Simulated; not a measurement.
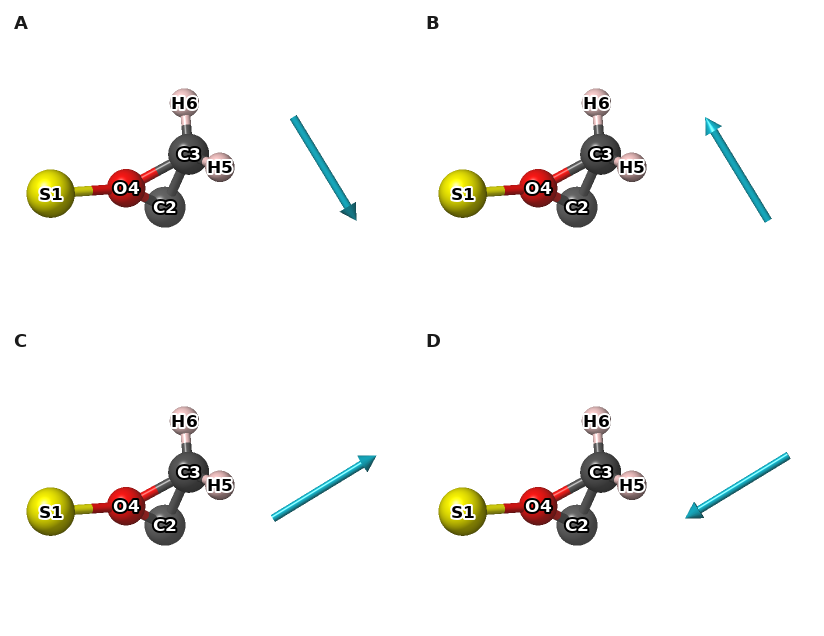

The same molecule four times, each with an arrow. Computed geometry: PBE0-D4/def2-TZVP optimisation. No frequency run is at hand to confirm it as a minimum. Properties computed with RKS PBE0-D4/def2-TZVP.

Question: Which arrow points along the dipole moment, from the negative to the positive end?

Answer: C. The dipole moment is 3.81 D; it points from the side of S1 to the side of H5, H6 (the outermost atoms at the two ends).

The PBE0-D4/def2-TZVP run behind this (6 atoms in its input) took 22 s on 2 threads of Arm Neoverse V1. The host was shared, and the program was a development build.
